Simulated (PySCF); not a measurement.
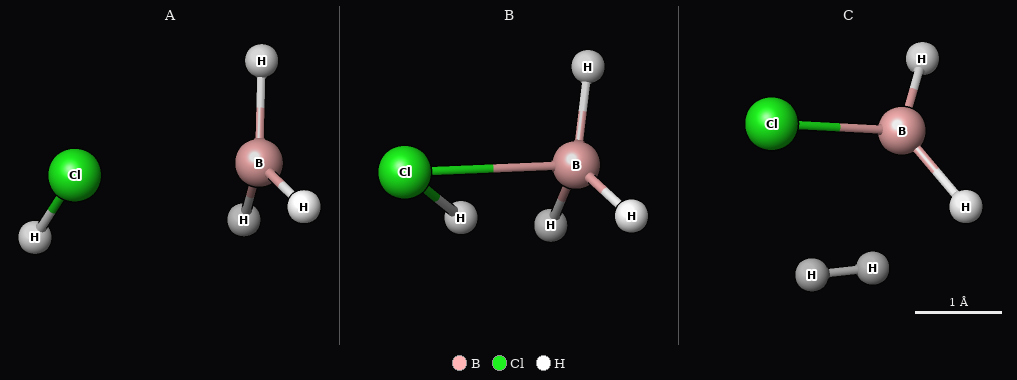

Three geometries of BH4Cl: a saddle point and the two relaxed ends that it joins, in shuffled order. A ball-and-stick model, seen from a free direction. Sticks join atoms that are closer than about 1.2 times the sum of their covalent radii (a little more with hydrogen).

Stationary points at PBE0-D4/def2-TZVP, single-point energies with CCSD(T)/CBS (def2-TZVPP where no basis is named; PySCF 2.14.0). The energies are electronic, without zero-point or thermal terms, and both ends are the relaxed geometries reached downhill from the saddle, with any fragments still in contact. CCSD(T)/CBS stands for a frozen-core estimate: MP2 correlation extrapolated from def2-TZVPP and def2-QZVPP, CCSD(T) minus MP2 from the smaller set.

Question: Which frame is the transition state, what reaction does it lead through, and what barrier is to be expected?

Answer: Frame B is the saddle point. Counted by bonded pieces, C holds BH₂Cl + H₂ and A holds BH₃ + HCl. From C over the saddle to A, bonds form: B–H (2.93 → 1.25 → 1.20 Å), Cl–H (3.56 → 1.43 → 1.28 Å). Bonds break: B–Cl (1.73 → 2.15 → 2.29 Å), H–H (0.75 → 1.23 → 2.57 Å). The saddle has one imaginary mode, 596i cm⁻¹. The end A keeps a soft imaginary mode of 136i cm⁻¹, so it isn't quite a minimum. With CCSD(T)/CBS the barrier is 111.2 kJ/mol from C and 40.3 kJ/mol from A, and A lies 70.9 kJ/mol above C. By Pauling bond orders of the changing bonds the saddle lies closer to A, the higher end, as Hammond's postulate suggests.

Time and hardware: 3 of the runs behind this (PBE0-D4/def2-TZVP vibrational analysis; inputs of 6 atoms) took 28 to 37 s of wall time each, on 4 threads of Intel Xeon Platinum 8581C. The hosts were shared with other jobs.
